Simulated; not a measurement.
# Heat capacity of CCl from its phonons

A single layer of CCl with a hexagonal cell, 4.0 Å from its lowest to its highest nuclei, with a = 2.843 Å in the plane. The phonons behind the curve were computed with LDA from force constants that density-functional perturbation theory gave on 6 × 6 × 1 wavevectors (a plane-wave cutoff of 420 eV and 12 × 12 × 1 k-points).

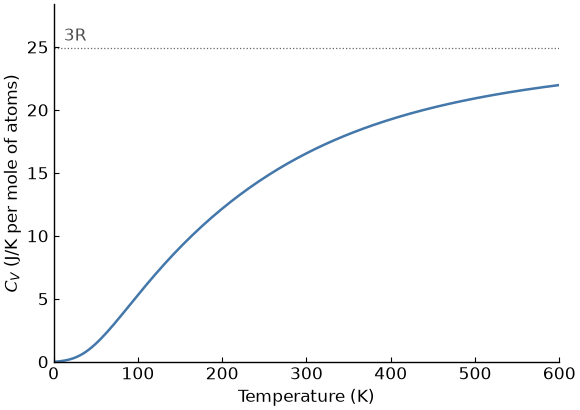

At 300 K the heat capacity is 16.6 J/K per mole of atoms, 66 % of the classical 3R = 24.9. It passes half of the classical value at 206 K. The highest phonon frequency is 1061 cm⁻¹, which corresponds to 1526 K: far below that temperature the stiffest modes are hardly excited. The calculation is harmonic and at constant volume, so a measured heat capacity at constant pressure lies somewhat higher at high temperature.

Measured cost: 9 min on 4 threads of Arm Neoverse V2, shared host (DFPT phonons, LDA, CCl, 4 atoms, k-mesh 12×12×1, cutoff 420 eV, q-mesh 6×6×1).
